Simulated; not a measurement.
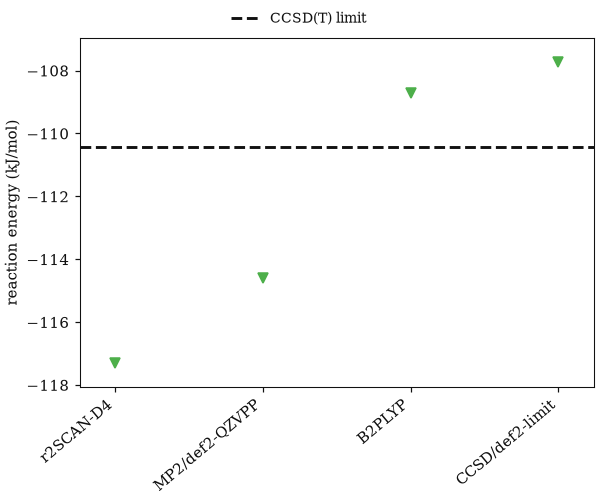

Electronic reaction energy of C₃H₈Se (CC[Se]C) + BHCl₂ (ClBCl) → CH₃BCl₂Se (C[Se]B(Cl)Cl) + C₂H₆ (CC) (SMILES in brackets) at several levels (functionals in def2-TZVPP unless a basis is named), isolated molecules at PBE0-D4 triple-zeta geometries, minima by their frequencies, no zero-point or thermal terms. The line is frozen-core CCSD(T) at the basis limit (MP2 extrapolated from triple and quadruple zeta, plus CCSD(T) less MP2 in a smaller set). B2PLYP holds a correlation term that converges slowly with the basis, so part of the distance to the limit is basis error. No dispersion term is added to B2PLYP. The distance of MP2/def2-QZVPP to the limit includes basis error.

**What do zero-point energy and temperature add?**

Zero-point change 3.7 kJ/mol; at 298.15 K and 1 bar the CCSD(T) limit plus thermal terms gives an enthalpy of reaction of −105.7 and a free energy of −100.9 kJ/mol (harmonic PBE0-D4 modes, ideal gas).

**Which level comes closest to the line (CCSD(T) limit), and which misses most?**

Closest B2PLYP (−108.7 kJ/mol), against −110.4 kJ/mol; farthest r2SCAN-D4 (−117.3 kJ/mol).

Known limits of this run: no scalar relativity up to krypton; outer-core shells are correlated without core-valence functions, which makes the correlated values less sure; one conformer of each flexible molecule.
